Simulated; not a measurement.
# InP (honeycomb monolayer): the gap up the ladder of methods, part 2 of 2

What gap does each level of theory give for InP (honeycomb monolayer), and in what time?

Density functionals, hybrids and G0W0, plane waves, PAW. Known limits of the many-body steps: finite bands, screening cutoff and k mesh; no spin-orbit coupling in G0W0; d shells not analysed; screening cutoff under 40 eV in some runs.

So far. Step 6 (PBE0 on the 3×3×1 mesh): Over mesh and listed points the gap is 2.798 eV, from k = (0.333, 0.333, 0.000) to k = Γ. The least direct gap found is 3.014 eV, at k = Γ. PBE0 against HSE06: 2.798 − 2.084 = +0.714 eV, with the same mesh, files and cutoff, and both edges at the same k points. The program's warnings for this run: xc potential rough in thin density.

In doubt: masses and optical values from hybrid runs of this build are listed as unsure (step 8), which bears on the screening that GW takes from such a start.

**8. G0W0@HSE06, 6×6×1 mesh, 328 empty bands, screening to 54 eV, PAW set soft_1 files**

This step: G0W0 on HSE06, plane waves, PAW; PAW set soft_1.

Input file input.yaml:

```yaml
crystal:
  lattice:
    - [4.1722798442, 0.0, 0.0]
    - [-2.0861399221, 3.6133003367, 0.0]
    - [0.0, 0.0, 24.2]
  atoms:
    - { symbol: In, position: [0.3333333333, 0.6666666667, 0.4901038385] }
    - { symbol: P, position: [0.6666666667, 0.3333333333, 0.5098961615] }
  periodic: [true, true, false]
kpoints:
  mp_grid: { grid: [6, 6, 1] }
hamiltonian:
  xc: hse06
  pseudopotentials: { kind: paw, paw: { folder: soft_1 } }
scf:
  occupations: { method: fixed }
gw:
  n_empty_bands: 328
  ecut_chi: 54.0
  qp_bands: [v2, c2]
  qp_kpoints: band_edges
  screening: { model: contour_deformation }
```

The run is started by

```
> dft run input.yaml --threads 8 --pin off --max-ram 17510MiB --backend cpu --events-out ev --progress --plain --runs-dir out
```

Numbers of over 12 decimals in the logs are rounded to 6 here.

Log:

```text
[...]
Crystal: 2 atoms, lattice volume = 364.832 Å³
Basis set: ecut = 420 eV, 7035 PW (Γ)
Bands: 13, of which v1, the nominal top of the filled ones, is band 9 counted from 1 (8 counted from 0)
Symmetry: 6 space group operations
[...]
k-points: 7 of 36 (time reversal used)
[...]
1    10     -2.3786    -7.9561    -2.8960   -11.4195  0.7652    -1.8012    -1.8113  root
     1    11     -1.1376    -4.0546    -2.3295    -6.7582  0.8048    -0.7594    -0.7635  root
[...]
6     8     -8.7561   -15.0891     2.1186   -12.7170  0.6932    -9.0129    -9.0096  root
     6     9     -5.5671   -14.3861     1.3347   -12.7179  0.7320    -5.9040    -5.9006  root
     6    10     -2.6526    -5.9318    -2.8772    -9.2557  0.7666    -2.1998    -2.2059  root
     6    11      0.5741    -3.3281    -2.8951    -6.4652  0.7624     0.8179     0.8161  root
[key lines of the parts left out:]
Free energy (F): -6357.603330 eV
Fermi energy:    -5.567052 eV
```

Wall time 3.2 min (8 threads of Arm Neoverse V1, shared host); peak memory 2.2 GiB.

Numbers from this step:

- bands summed: 337
- plane waves in the screening matrix: 347
- G0W0 gap over the corrected points: 3.006 eV
- k of the valence top: 0.3333, 0.3333, 0
- k of the conduction bottom: 0, 0, 0
- starting gap on the mesh: 2.052 eV
- Z at the valence top: 0.7320
- Z at the conduction bottom: 0.7738
- least direct G0W0 gap over the corrected points: 3.053 eV

Over 6 of 7 irreducible mesh points the G0W0 gap is 3.006 eV, from k = (0.333, 0.333, 0.000) to k = Γ. The HSE06 gap of this run on the mesh is 2.052 eV. The two states that bound the G0W0 gap lie that far apart at the start, so the correction of the gap is 3.006 − 2.052 = +0.954 eV. G0W0@HSE06 against G0W0@PBEsol with 337 bands (a further run, in the table below): 3.006 − 2.285 = +0.721 eV, with the same mesh, files and cutoffs, and both edges at the same k points.

**9. All levels together**

Each gap is the least one over the points named; times are wall times on shared hosts, not benchmarks. A G0W0 time includes the run's own self-consistent start. Runs with listed points see these and the mesh alone, so an edge that moves elsewhere is missed. Rows marked * are further runs, not shown as steps, whose inputs differ from the G0W0 step on the same start in the columns given; solver thresholds can differ too.

| level | mesh | files, cutoff | bands summed, screening | points | gap (eV) | valence top | conduction bottom | least direct gap (eV) | time |
| --- | --- | --- | --- | --- | --- | --- | --- | --- | --- |
| PBEsol | 6×6×1 | soft_1 PAW, 420 eV | - | mesh and path | 1.164 | (0.333, 0.333, 0.000) | Γ | 1.341 | 1.9 s |
| PBEsol+SOC | 6×6×1 | soft_1 PAW, 420 eV | - | mesh and path | 1.157 | (0.333, 0.333, 0.000) | Γ | 1.290 | 9.4 s |
| r2SCAN | 6×6×1 | soft_1 PAW, 500 eV | - | mesh and listed points | 1.657 | (0.333, 0.333, 0.000) | Γ | 1.807 | 2.9 s |
| HSE06 | 3×3×1 | soft_1 PAW, 420 eV | - | mesh and listed points | 2.084 | (0.333, 0.333, 0.000) | Γ | 2.296 | 9.1 s |
| PBE0 | 3×3×1 | soft_1 PAW, 420 eV | - | mesh and listed points | 2.798 | (0.333, 0.333, 0.000) | Γ | 3.014 | 8.8 s |
| G0W0@PBEsol* | 6×6×1 | soft_1 PAW, 420 eV | 125, 27 eV | 6 of 7 irreducible mesh points | 2.280 | Γ | Γ | 2.280 | 13 s |
| G0W0@PBEsol* | 6×6×1 | soft_1 PAW, 420 eV | 337, 54 eV | 6 of 7 irreducible mesh points | 2.285 | (0.333, 0.333, 0.000) | Γ | 2.359 | 64 s |
| G0W0@PBEsol | 6×6×1 | soft_1 PAW, 420 eV | 716, 90 eV | 6 of 7 irreducible mesh points | 2.260 | (0.333, 0.333, 0.000) | Γ | 2.396 | 5.5 min |
| G0W0@PBEsol* | 3×3×1 | soft_1 PAW, 420 eV | 337, 54 eV | all 3 irreducible mesh points | 1.882 | (0.333, 0.333, 0.000) | Γ | 1.973 | 19 s |
| G0W0@HSE06 | 6×6×1 | soft_1 PAW, 420 eV | 337, 54 eV | 6 of 7 irreducible mesh points | 3.006 | (0.333, 0.333, 0.000) | Γ | 3.053 | 3.2 min |

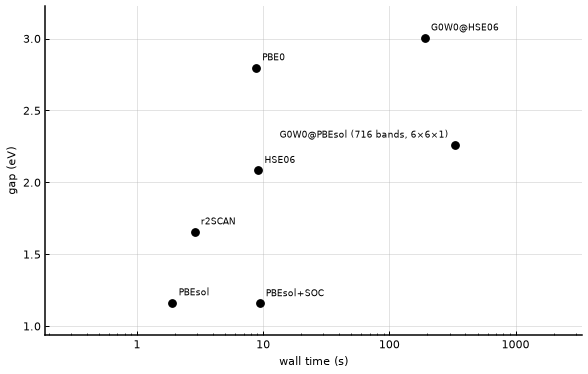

Gap against wall time for the runs shown as steps.

**10. What came out**

```
PBEsol, over mesh and path                                          : 1.164 eV
PBEsol+SOC, over mesh and path                                      : 1.157 eV
r2SCAN, over mesh and listed points                                 : 1.657 eV
HSE06, over mesh and listed points                                  : 2.084 eV
PBE0, over mesh and listed points                                   : 2.798 eV
G0W0@PBEsol (716 bands, 6×6×1), over 6 of 7 irreducible mesh points : 2.260 eV
G0W0@HSE06, over 6 of 7 irreducible mesh points                     : 3.006 eV
known limits                                                        : finite bands, screening cutoff and k mesh; no spin-orbit coupling in G0W0; d shells not analysed; screening cutoff under 40 eV in some runs
```

In words: The rows run from 1.157 eV (PBEsol+SOC) to 3.006 eV (G0W0@HSE06). They differ in mesh, plane-wave cutoff, bands and screening cutoff of G0W0 and the points over which the gap was sought as well as in level, so only pairs that share these are like for like. PBEsol+SOC against PBEsol: 1.157 − 1.164 = −0.007 eV, with the same mesh, set of files (read in its fully relativistic form for the spin-orbit run) and cutoff, and both edges at the same k points. PBE0 against HSE06: 2.798 − 2.084 = +0.714 eV, with the same mesh, files and cutoff, and both edges at the same k points. G0W0@HSE06 against G0W0@PBEsol with 337 bands: 3.006 − 2.285 = +0.721 eV, with the same mesh, files and cutoffs, and both edges at the same k points. G0W0@PBEsol (716 bands, 6×6×1) moves the gap of its own start on the mesh by 2.260 − 1.164 = +1.096 eV, between the same two levels. Both edges that PBEsol shows over mesh and path lie at k points where levels were corrected. Levels at other points were not corrected, so a lower G0W0 gap elsewhere in the zone is not ruled out. G0W0@HSE06 moves the gap of its own start on the mesh by 3.006 − 2.052 = +0.954 eV, between the same two levels. Both edges that HSE06 shows over mesh and listed points lie at k points where levels were corrected. Levels at other points were not corrected, so a lower G0W0 gap elsewhere in the zone is not ruled out. What spin-orbit coupling does to the G0W0 levels was not computed, so no sum with the G0W0 gap is formed. For G0W0@PBEsol: from 125 bands and 27 eV to 716 bands and 90 eV the gap moves by 2.260 − 2.280 = −0.020 eV (rung by rung 2.280, 2.285, 2.260 eV); bands and screening cutoff rise together, so their parts are not told apart. The states that bound the gap change along the series, so no limit is drawn and it is not known. The other G0W0 rows are shown at one basis each (337 bands), so their distance from the limit is not known here. With the 3×3×1 mesh in place of the 6×6×1 mesh and all else as in the G0W0@PBEsol row with 337 bands, the gap differs by 1.882 − 2.285 = −0.403 eV, and that of the start by 1.140 − 1.164 = −0.024 eV. The G0W0 runs are scalar-relativistic. One-shot GW is known to converge slowly in bands for compounds with shallow d shells. The cell holds In; the filling of the d shell and its place against the gap were not analysed here. G0W0 is shown with one set of atomic data (soft_1 PAW), so the error from the files is not known here. A screening cutoff under 40 eV is crude: G0W0@PBEsol with 125 bands at 27 eV. Failed or unusable runs of this series, left out of the table: G0W0@PBEsol (6×6×1 mesh, soft_1 PAW files, 420 eV, 1299 empty bands) reached its time limit after 25 min.

[Paths, hosts, dates, memory and timing lines, banners, echoed tables and standing remarks are left out of the program output.]

[Logs are printed without paths, hosts, clocks, repeated set-up lines and the standing remarks that a program may print on its own settings, such as how far it seeks lower states.]

[Runs of the session that timed out or met a known fault of the program may be left out.]

[Cells called generated may have been cut or substituted from an entry of the Crystallography Open Database or the Materials Project.]

[Hosts, paths, dates, database ids (printed as entryN), source tags and the programs' standing remarks are cut or masked in the printed files.]
